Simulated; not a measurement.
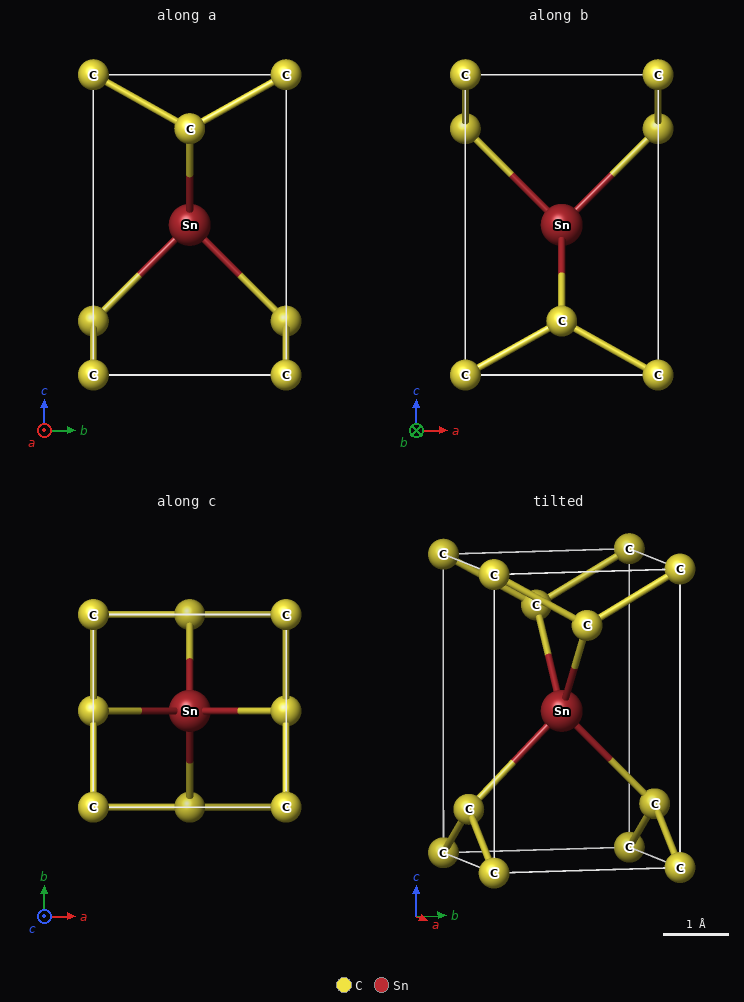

An orthographic ball-and-stick view of the structure, along the a axis, along the b axis, along the c axis and slightly off an axis. The frame is the conventional unit cell; atoms at its boundary are shown with their periodic copies.

Lattice parameters: a = 2.979 Å, b = 2.979 Å, c = 4.644 Å, α = 90.00°, β = 90.00°, γ = 90.00°.

Question: Express the structure as a table of Wyckoff sites, with free fractional coordinates to two decimals.

Answer: Space group P-4m2 (No. 115).
| atom | site | x | y | z |
| --- | --- | --- | --- | --- |
| C | 2g | 0.00 | 0.50 | 0.82 |
| C | 1a | 0.00 | 0.00 | 0.00 |
| Sn | 1c | 0.50 | 0.50 | 0.50 |

The cell started as a structure type filled with these elements by a generator (whether the compound takes this form wasn't checked). Earlier steps of the study may have refined or changed the cell and positions. It was run through an electronic-structure code as a DFT input.
